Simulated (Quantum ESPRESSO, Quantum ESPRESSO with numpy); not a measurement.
# Band extrema and thermoelectric coefficients of GaN, part 5 of 5

How do electrons and holes move in GaN? Find the band edges, their curvature and the transport coefficients against doping.

Quantum ESPRESSO 7.5; DFT PBEsol, scalar-relativistic, plane waves, GBRV ultrasoft pseudopotentials.

So far, gap on the ground-state mesh (eV): step 2 (a first look on a coarse mesh) 1.71; step 3 (relaxing the structure) 1.73. The relaxed cell has a = 4.496 Å (conventional setting).

## Step 7: Effective masses

The curvature is taken from levels at small steps around each extremum, in 13 directions and at two step lengths.

The input, bands.in:

```
&CONTROL
  verbosity = 'high'
  calculation = 'bands'
  prefix      = 'x'
  outdir      = './tmp'
  pseudo_dir  = './pseudo'
/
&SYSTEM
  nbnd = 20
  ibrav       = 0
  nat         = 2
  ntyp        = 2
  ecutwfc     = 45.0
  ecutrho     = 270.0
  occupations = 'fixed'
/
&ELECTRONS
  diago_full_acc = .true.
  diago_thr_init = 1.0d-9
  conv_thr         = 1.0d-12
  mixing_beta      = 0.7
  electron_maxstep = 100
/
ATOMIC_SPECIES
 Ga     69.7230  Ga.upf
 N      14.0070  N.upf
CELL_PARAMETERS angstrom
     0.000000000    2.247900438    2.247900438
     2.247900438    0.000000000    2.247900438
     2.247900438    2.247900438    0.000000000
ATOMIC_POSITIONS crystal
 Ga     0.000000000   0.000000000   0.000000000
 N      0.250000000   0.250000000   0.250000000
K_POINTS crystal
 106
   0.000000000  0.000000000  0.000000000 1
   0.000000000  0.002862116  0.002862116 1
   0.002862116  0.000000000  0.002862116 1
   0.002862116  0.002862116  0.000000000 1
   0.002023821  0.002023821  0.004047643 1
  -0.002023821  0.002023821  0.000000000 1
   0.002023821  0.004047643  0.002023821 1
  -0.002023821  0.000000000  0.002023821 1
      [... 98 more points cut here ...]
```

Launch:

```sh
$ OMP_NUM_THREADS=1 mpirun -n 8 pw.x -nk 8 -in bands.in > bands.out
```

The log of the run:

```text
[banner, memory and clock lines left out]
Program PWSCF v.7.5

     Atomic positions and unit cell read from directory:
     ./tmp/x.save/

     Message from routine setup:
     using ibrav=0 with symmetry is DISCOURAGED, use correct ibrav instead

     G-vector sticks info

     bravais-lattice index     =            0
     lattice parameter (alat)  =       6.0075  a.u.
     unit-cell volume          =     153.3055 (a.u.)^3
     number of atoms/cell      =            2
     number of atomic types    =            2
     number of electrons       =        24.00
     number of Kohn-Sham states=           20
     kinetic-energy cutoff     =      45.0000  Ry
     charge density cutoff     =     270.0000  Ry
     Exchange-correlation= SLA  PW   PSX  PSC
                           (   1   4  10   8   0   0   0)

     celldm(1)=   6.007461  celldm(2)=   0.000000  celldm(3)=   0.000000
     celldm(4)=   0.000000  celldm(5)=   0.000000  celldm(6)=   0.000000

     crystal axes: (cart. coord. in units of alat)
               a(1) = (   0.000000   0.707107   0.707107 )
               a(2) = (   0.707107   0.000000   0.707107 )
               a(3) = (   0.707107   0.707107   0.000000 )

     reciprocal axes: (cart. coord. in units 2 pi/alat)
               b(1) = ( -0.707107  0.707107  0.707107 )
               b(2) = (  0.707107 -0.707107  0.707107 )
               b(3) = (  0.707107  0.707107 -0.707107 )

     PseudoPot. # 1 for Ga read from file:
     ./pseudo/Ga.upf
     Pseudo is Ultrasoft + core correction, Zval = 19.0
     Using radial grid of  871 points,  6 beta functions with:
                l(1) =   0
                l(2) =   0
                l(3) =   1
                l(4) =   1
                l(5) =   2
                l(6) =   2
     Q(r) pseudized with  8 coefficients,  rinner =    1.250   1.250   1.250
                                                       1.250   1.250

     PseudoPot. # 2 for N  read from file:
     ./pseudo/N.upf
     Pseudo is Ultrasoft + core correction, Zval =  5.0
     Using radial grid of  729 points,  4 beta functions with:
                l(1) =   0
                l(2) =   0
                l(3) =   1
                l(4) =   1
     Q(r) pseudized with  8 coefficients,  rinner =    0.900   0.900   0.900

     atomic species   valence    mass     pseudopotential
     Ga               19.00    69.72300     Ga( 1.00)
     N                 5.00    14.00700     N ( 1.00)

     24 Sym. Ops. (no inversion) found

   Cartesian axes

     site n.     atom                  positions (alat units)
         1        Ga     tau(   1) = (   0.0000000   0.0000000   0.0000000  )
         2        N      tau(   2) = (   0.3535534   0.3535534   0.3535534  )

   Crystallographic axes

     site n.     atom                  positions (cryst. coord.)
         1        Ga     tau(   1) = (  0.0000000  0.0000000  0.0000000  )
         2        N      tau(   2) = (  0.2500000  0.2500000  0.2500000  )

     number of k points=   106
                       cart. coord. in units 2pi/alat
        k(    1) = (   0.0000000   0.0000000   0.0000000), wk =   0.0188679
        k(    2) = (   0.0040476  -0.0000000   0.0000000), wk =   0.0188679
        k(    3) = (  -0.0000000   0.0040476   0.0000000), wk =   0.0188679
        k(    4) = (   0.0000000  -0.0000000   0.0040476), wk =   0.0188679
        k(    5) = (   0.0028621   0.0028621  -0.0000000), wk =   0.0188679
        k(    6) = (   0.0028621  -0.0028621  -0.0000000), wk =   0.0188679
        [...]

                       cryst. coord.
        k(    1) = (   0.0000000   0.0000000   0.0000000), wk =   0.0188679
        k(    2) = (  -0.0000000   0.0028621   0.0028621), wk =   0.0188679
        k(    3) = (   0.0028621  -0.0000000   0.0028621), wk =   0.0188679
        k(    4) = (   0.0028621   0.0028621  -0.0000000), wk =   0.0188679
        k(    5) = (   0.0020238   0.0020238   0.0040476), wk =   0.0188679
        k(    6) = (  -0.0020238   0.0020238  -0.0000000), wk =   0.0188679
        [...]

     Dense  grid:    11575 G-vectors     FFT dimensions: (  32,  32,  32)

     Smooth grid:     6231 G-vectors     FFT dimensions: (  25,  25,  25)

     Dynamical RAM for                 wfc:       0.24 MB

     Dynamical RAM for     wfc (w. buffer):       0.24 MB

     Dynamical RAM for           str. fact:       0.35 MB

     Dynamical RAM for           local pot:       0.00 MB

     Dynamical RAM for          nlocal pot:       0.31 MB

     Dynamical RAM for                qrad:       2.64 MB

     Dynamical RAM for          rho,v,vnew:       1.28 MB

     Dynamical RAM for           G-vectors:       0.71 MB

     Dynamical RAM for          h,s,v(r/c):       0.07 MB

     Dynamical RAM for          <psi|beta>:       0.01 MB

     Dynamical RAM for                 psi:       0.48 MB

     Dynamical RAM for                hpsi:       0.48 MB

     Dynamical RAM for                spsi:       0.48 MB

     Dynamical RAM for      wfcinit/wfcrot:       0.49 MB

     Dynamical RAM for           addusdens:       4.28 MB

     Check: negative core charge=   -0.000001

     The potential is recalculated from file :
     ./tmp/x.save/charge-density

     Starting wfcs are   16 randomized atomic wfcs +    4 random wfcs

     Band Structure Calculation
     Davidson diagonalization with overlap

     Computing kpt #:     1  of    14 on this pool

     Computing kpt #:     2  of    14 on this pool

     Computing kpt #:     3  of    14 on this pool

     Computing kpt #:     4  of    14 on this pool

     Computing kpt #:     5  of    14 on this pool

     Computing kpt #:     6  of    14 on this pool

     Computing kpt #:     7  of    14 on this pool

     Computing kpt #:     8  of    14 on this pool

     Computing kpt #:     9  of    14 on this pool

     Computing kpt #:    10  of    14 on this pool

     Computing kpt #:    11  of    14 on this pool

     Computing kpt #:    12  of    14 on this pool

     Computing kpt #:    13  of    14 on this pool

     Computing kpt #:    14  of    14 on this pool

     ethr =  1.00E-09,  avg # of iterations = 23.3

     End of band structure calculation

          k = 0.0000 0.0000 0.0000 (   749 PWs)   bands (ev):

   -81.6765 -81.6765 -81.6765  -5.1748  -2.6008  -2.6008  -2.6008  -2.2661
    -2.2661  10.8184  10.8184  10.8184  12.5506  21.0766  21.0766  21.0766
    28.2956  29.5047  29.5047  29.5047

          k = 0.0040-0.0000 0.0000 (   749 PWs)   bands (ev):

   -81.6765 -81.6765 -81.6765  -5.1747  -2.6007  -2.6007  -2.6007  -2.2661
    -2.2661  10.8169  10.8181  10.8181  12.5521  21.0758  21.0769  21.0769
    28.2964  29.4938  29.5052  29.5052

          k =-0.0000 0.0040 0.0000 (   749 PWs)   bands (ev):

   -81.6765 -81.6765 -81.6765  -5.1747  -2.6007  -2.6007  -2.6007  -2.2661
    -2.2661  10.8169  10.8181  10.8181  12.5521  21.0758  21.0769  21.0769
    28.2964  29.4938  29.5052  29.5052

          k = 0.0000-0.0000 0.0040 (   749 PWs)   bands (ev):

   -81.6765 -81.6765 -81.6765  -5.1747  -2.6007  -2.6007  -2.6007  -2.2661
    -2.2661  10.8169  10.8181  10.8181  12.5521  21.0758  21.0769  21.0769
    28.2964  29.4938  29.5052  29.5052

     [... levels at further points cut ...]
          k = 0.0088-0.0088-0.0088 (   749 PWs)   bands (ev):

   -81.6765 -81.6765 -81.6765  -5.1730  -2.6005  -2.6005  -2.6003  -2.2662
    -2.2662  10.7930  10.8166  10.8166  12.5721  21.0671  21.0795  21.0795
    28.3074  29.4460  29.4460  29.4925

     XML data file, pseudopotentials, collected wavefunctions
```

Run time: 3.8 s. Hardware: 8 MPI ranks of Arm Neoverse N1, shared host; peak memory 0.08 GiB; 29 s of CPU time.

Numbers from this step:

```
gap                             : 1.732 eV
least direct gap at the extrema : 1.732 eV
```

Principal masses from central differences at 0.008 and 0.03 1/Å; none where several bands meet, where no mass tensor could be fitted or where the gap at the point is too small for a parabola; 0.04 and 0.08 1/Å away from Γ, extrapolated to zero step, since the plane-wave count jumps with k. Band extrema:

```tsv
band	point	k1	k2	k3	valleys in the zone	degeneracy	E - E_VBM (eV)	direct gap there (eV)	m1 (m_e)	m2 (m_e)	m3 (m_e)	DOS mass of one valley (m_e)	conductivity mass (m_e)	non-parabolicity (1/eV)
conduction	Γ	0	0	0	1	1	1.732	1.732	0.157	0.157	0.157	0.157	0.157	-
valence	Γ	0	0	0	1	3	0	1.732	-	-	-	-	-	-
```

Cartesian directions of the cell. Directional masses, by row:

```tsv
band	point	branch from the edge	offset from the edge (eV)	m along 100 (m_e)	m along 010 (m_e)	m along 001 (m_e)	m along 110 (m_e)	m along 101 (m_e)	m along 011 (m_e)	m along 111 (m_e)
conduction	Γ	1	0	0.157	0.157	0.157	0.157	0.157	0.157	0.157
valence	Γ	1	0	0.863	0.863	0.863	5.18	5.18	5.18	1.94
valence	Γ	2	0	0.863	0.863	0.863	0.863	0.863	0.863	1.94
valence	Γ	3	0	0.161	0.161	0.161	0.139	0.139	0.139	0.133
```

The band alignment (eV, zero at the valence-band maximum):

```tsv
	energy (eV)
conduction Γ	1.73
valence Γ	0.00
valence Γ	0.00
valence Γ	0.00
```

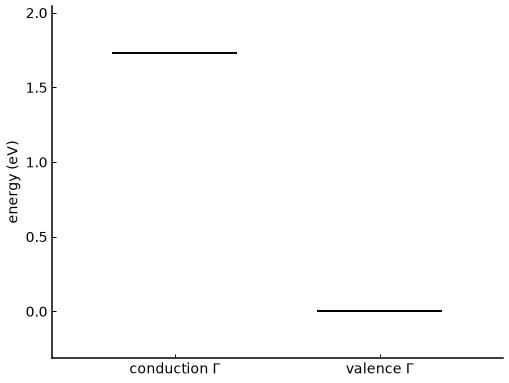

Band alignment.

The refined gap is 1.732 eV, within a few meV of the value on the ground-state mesh. The valence top is threefold here, which spin–orbit coupling would split.

## Step 8: Boltzmann transport at constant relaxation time

The bands are interpolated by star functions and summed on a fine mesh. With rigid bands and one relaxation time τ, the Seebeck coefficient is free of τ and the conductivities scale with it.

This step: DFT PBEsol, scalar-relativistic, plane waves, GBRV ultrasoft pseudopotentials (Quantum ESPRESSO with numpy post-processing).

Numbers from this step:

| Item | Value |
| --- | --- |
| hole density-of-states mass at 300 K | 2.7 m_e, all valleys |
| electron density-of-states mass at 300 K | 0.167 m_e, all valleys; rough where light |
| gap used | 1.732 eV |

Rigid bands, constant relaxation time; rows that the mesh does not resolve are left out; x, y and z agree. Transport, by row:

```tsv
T (K)	doping (cm^-3, + holes)	mu - E_VBM (eV)	S x (uV/K)	sigma/tau x (1/(Ω m s))	kappa_e/tau x (W/(m K s))	S² sigma/tau x (W/(m K² s))	R_H, B along z (cm³/C)	Lorenz number (1e-8 V²/K²)	conductivity mass (m_e)	minority/majority carriers	mean S with tau ~ 1/DOS (uV/K)
300	-1.00e21	2.962	-10.7	6.26e19	4.58e14	7.14e9	-0.00615	2.44	0.45	2.00e-51	0.4
300	-3.00e20	2.434	-14.1	2.69e19	1.95e14	5.38e9	-0.0207	2.42	0.314	4.70e-42	-4.2
300	-1.00e20	2.127	-27.2	1.17e19	8.53e13	8.63e9	-0.0626	2.43	0.241	2.10e-36	-2.5
300	1.00e17	0.1813	842.5	3.02e15	1.65e10	2.14e9	70.1	1.82	0.935	1.50e-25	787.1
300	1.00e18	0.1217	644.1	3.02e16	1.65e11	1.25e10	7.01	1.82	0.934	1.50e-27	588.8
300	3.00e18	0.0931	549.6	9.05e16	4.95e11	2.73e10	2.33	1.82	0.934	1.70e-28	494.5
300	1.00e19	0.0615	446.2	3.02e17	1.65e12	6.02e10	0.698	1.82	0.932	1.50e-29	392
300	3.00e19	0.0317	352.5	9.11e17	4.97e12	1.13e11	0.23	1.82	0.928	1.60e-30	300.9
300	1.00e20	-0.0042	251.7	3.08e18	1.68e13	1.95e11	0.0671	1.82	0.915	1.20e-31	207.9
300	3.00e20	-0.0455	163.4	9.43e18	5.27e13	2.52e11	0.0212	1.86	0.896	7.90e-33	133.1
300	1.00e21	-0.1198	80.6	3.12e19	2.01e14	2.03e11	0.00598	2.15	0.902	1.30e-34	58.3
600	-3.00e20	2.428	-30.9	2.66e19	3.85e14	2.55e10	-0.0208	2.41	0.317	4.60e-21	-7.9
600	-1.00e20	2.119	-52.7	1.15e19	1.60e14	3.21e10	-0.0627	2.31	0.244	5.50e-18	-14.1
600	-3.00e19	1.912	-101.5	4.11e18	5.24e13	4.24e10	-0.21	2.12	0.205	9.90e-16	-47.9
600	-3.00e18	1.715	-263.5	4.54e17	5.08e12	3.16e10	-2.1	1.86	0.186	4.50e-13	-209.4
600	-1.00e18	1.652	-354.8	1.53e17	1.68e12	1.92e10	-6.29	1.83	0.185	4.60e-12	-300.7
600	-1.00e17	1.53	-551.6	1.53e16	1.67e11	4.66e9	-62.9	1.82	0.184	4.90e-10	-497.5
600	1.00e17	0.4209	922	3.08e15	3.21e10	2.62e9	62.4	1.74	0.915	4.90e-10	880.3
600	1.00e18	0.3018	723.6	3.08e16	3.21e11	1.61e10	6.24	1.74	0.915	4.90e-12	681.9
600	3.00e18	0.2449	628.9	9.24e16	9.62e11	3.65e10	2.08	1.74	0.915	5.40e-13	587.3
600	1.00e19	0.1823	525.3	3.08e17	3.21e12	8.49e10	0.623	1.74	0.915	4.90e-14	483.8
600	3.00e19	0.1245	430.9	9.24e17	9.66e12	1.72e11	0.207	1.74	0.915	5.30e-15	389.9
600	1.00e20	0.0588	328	3.08e18	3.26e13	3.32e11	0.0618	1.76	0.914	4.50e-16	288.4
600	3.00e20	-0.0076	235.9	9.25e18	1.00e14	5.15e11	0.0202	1.81	0.914	4.10e-17	199.2
600	1.00e21	-0.1029	142.7	3.04e19	3.61e14	6.19e11	0.00585	1.98	0.926	2.00e-18	109.9
900	-3.00e20	2.419	-46.4	2.64e19	5.61e14	5.67e10	-0.0209	2.36	0.321	6.20e-14	-11
900	-1.00e20	2.104	-78.6	1.12e19	2.24e14	6.94e10	-0.0632	2.22	0.251	1.10e-11	-27.6
900	-3.00e19	1.888	-141.6	3.93e18	7.11e13	7.89e10	-0.211	2.01	0.215	5.70e-10	-80.3
900	-1.00e19	1.758	-220	1.39e18	2.36e13	6.73e10	-0.633	1.89	0.203	9.20e-9	-156.6
900	-3.00e18	1.648	-317.2	4.27e17	7.05e12	4.29e10	-2.11	1.83	0.198	1.30e-7	-254.1
900	-1.00e18	1.558	-410	1.43e17	2.34e12	2.41e10	-6.33	1.82	0.197	1.20e-6	-346.9
900	-1.00e17	1.377	-607.4	1.44e16	2.36e11	5.30e9	-63.3	1.82	0.196	1.30e-4	-544.5
900	1.00e17	0.6805	969.7	3.03e15	5.74e10	2.85e9	59	2.11	0.931	1.30e-4	827
900	1.00e18	0.5019	772.6	3.02e16	4.84e11	1.81e10	5.92	1.78	0.932	1.30e-6	729.5
900	3.00e18	0.4166	678	9.08e16	1.45e12	4.17e10	1.97	1.78	0.932	1.40e-7	635.7
900	1.00e19	0.323	574.3	3.02e17	4.84e12	9.98e10	0.592	1.78	0.932	1.30e-8	532.2
900	3.00e19	0.237	479.8	9.07e17	1.45e13	2.09e11	0.197	1.78	0.932	1.40e-9	437.8
900	1.00e20	0.1408	376.7	3.02e18	4.87e13	4.29e11	0.0589	1.79	0.932	1.20e-10	335.2
900	3.00e20	0.0476	283.9	9.04e18	1.48e14	7.29e11	0.0195	1.82	0.935	1.20e-11	243.3
900	1.00e21	-0.0733	187.1	2.98e19	5.16e14	1.04e12	0.00568	1.93	0.946	7.60e-13	148.8
```

Mean of the diagonal. The Seebeck coefficient by p-type doping:

```tsv
p-type doping (cm^-3)	300 K (μV/K)	600 K (μV/K)	900 K (μV/K)
1.0e17	842	922	970
1.0e18	644	724	773
3.0e18	550	629	678
1.0e19	446	525	574
3.0e19	352	431	480
1.0e20	252	328	377
3.0e20	163	236	284
1.0e21	80.6	143	187
```

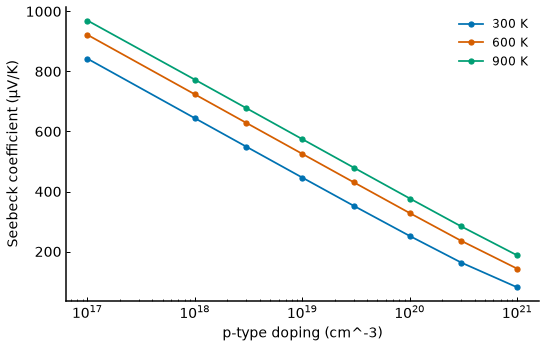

Seebeck coefficient against p-type doping.

The density of states by energy, zero at the valence-band maximum; read off at these points:

```tsv
energy (eV)	density of states (states/eV/cell)
-1.44	1.39
-1.40	1.40
-1.34	1.41
-1.20	1.37
-1.04	1.45
-1.00	1.38
-0.80	0.854
-0.60	0.668
-0.40	0.523
-0.20	0.331
0.00	0.016
0.20	0
0.40	0
0.60	0
0.80	0
1.00	0
1.20	0
1.40	0
1.60	0
1.80	0.004
2.00	0.008
2.20	0.014
2.40	0.0230
2.60	0.026
2.80	0.0360
3.00	0.044
3.20	0.061
```

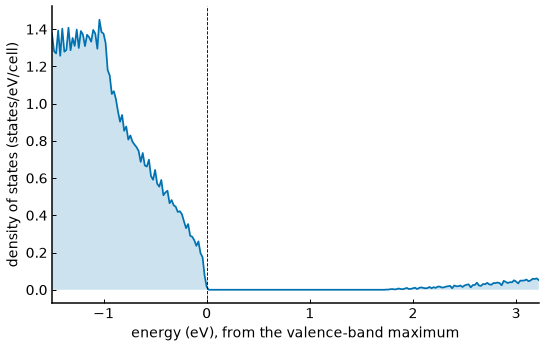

Density of states, plotted against energy.

Settings: bands on 18×18×18 points, 1247 star functions (5 a point), sums on 108×108×108; no shift of the gap.

The thermal density-of-states mass of electrons, 0.17 mₑ, agrees with 0.16 mₑ from the curvature and the valley count.

## Step 9: What came out

```yaml
gap: 1.732 eV, direct
valence_band_maximum: Γ
conduction_band_minimum: Γ
electron_masses_m: 0.157, 0.157, 0.157
hole_masses_along_100_from_the_top_branch_down_m: 0.863, 0.863, 0.161
hole_masses_along_111_from_the_top_branch_down_m: 1.94, 1.94, 0.133
seebeck_coefficient_at_300_k_p_type_1e19_cm_minus3_x_y_z: 446, 446, 446 µV/K
```

GaN has a direct gap of 1.73 eV at this level, from Γ to Γ, with conductivity masses of 0.16 mₑ (from the curvature) for electrons and 0.93 mₑ (thermal average) for holes. The conduction valley is nearly isotropic. The valence top is 3-fold degenerate, so holes have several branches whose masses depend on direction. Spin–orbit coupling, left out here, would split a branch off, which lowers the hole density of states and the p-type Seebeck coefficient. At 1e20 cm⁻³ and 300 K the power factor over τ is larger for holes, by a factor of 23; equal relaxation times are assumed, which favours heavy bands. In a two-band k·p picture mₑ/m* = 1 + E_P/E_g, which gives a Kane energy of 9 eV: the mass scales with the gap, so a level that opens the gap makes the electrons heavier. Between 1e17 and 1e18 cm⁻³ the Seebeck coefficient of holes falls by 198 µV/K, the (k/e) ln 10 = 198 µV/K a decade of a non-degenerate gas. Semilocal functionals usually give gaps that are too small, and light masses that are too light along with them. Spin–orbit coupling is left out, which can shift and split bands of the heavier elements.

[Launcher and loader lines and one remark on files are left out of these logs.]

[Logs are printed without paths, hosts, clocks, repeated set-up lines and the standing remarks that a program may print on its own settings, such as how far it seeks lower states.]

[Hosts, paths, dates, database ids (printed as entryN), source tags and the programs' standing remarks are cut or masked in the printed files.]
